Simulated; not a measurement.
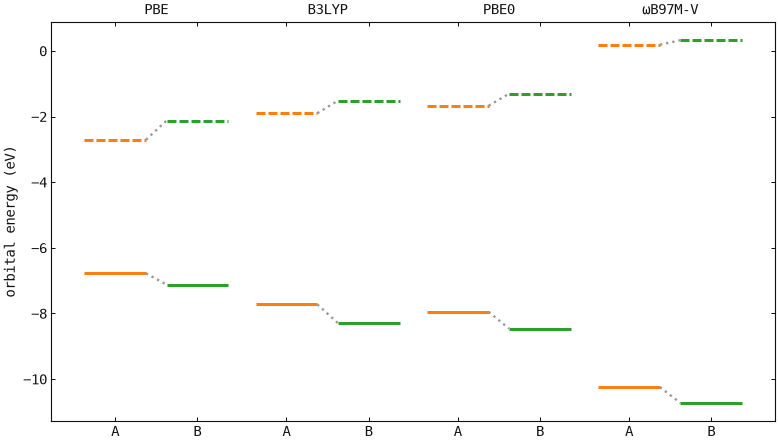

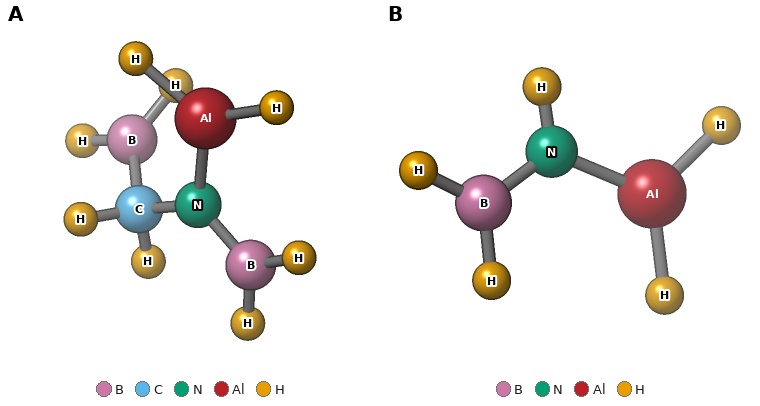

One change: A, CH₈AlB₂N (SMILES BC[N](B)[AlH2]), becomes B, AlBNH₅ (SMILES B[NH][AlH2]). CH₄B (bound through C) on N is replaced by H. HOMO (solid) and LUMO (dashed) computed in def2-TZVPP at PBE0-D4/def2-TZVP geometries, both minima by their frequencies, gas phase. Empty levels above zero depend strongly on the basis.

Q: What does the change do to HOMO and LUMO?

A: PBE: the HOMO falls by 0.34 eV, the LUMO rises by 0.58 eV, and the separation goes from 4.07 to 5.00 eV. B3LYP: the HOMO falls by 0.57 eV, the LUMO rises by 0.38 eV, and the separation goes from 5.82 to 6.77 eV. PBE0: the HOMO falls by 0.51 eV, the LUMO rises by 0.37 eV, and the separation goes from 6.28 to 7.16 eV. ωB97M-V: the HOMO falls by 0.48 eV, the LUMO rises by 0.14 eV, and the separation goes from 10.43 to 11.05 eV.

Q: Do the functionals agree on the effect?

A: They agree on the direction for both levels; the HOMO shift lies between −0.57 and −0.34 eV and the LUMO shift between 0.14 and 0.58 eV, while the separations themselves differ by up to 6.4 eV between functionals.

Caveats: one conformer of each flexible molecule.
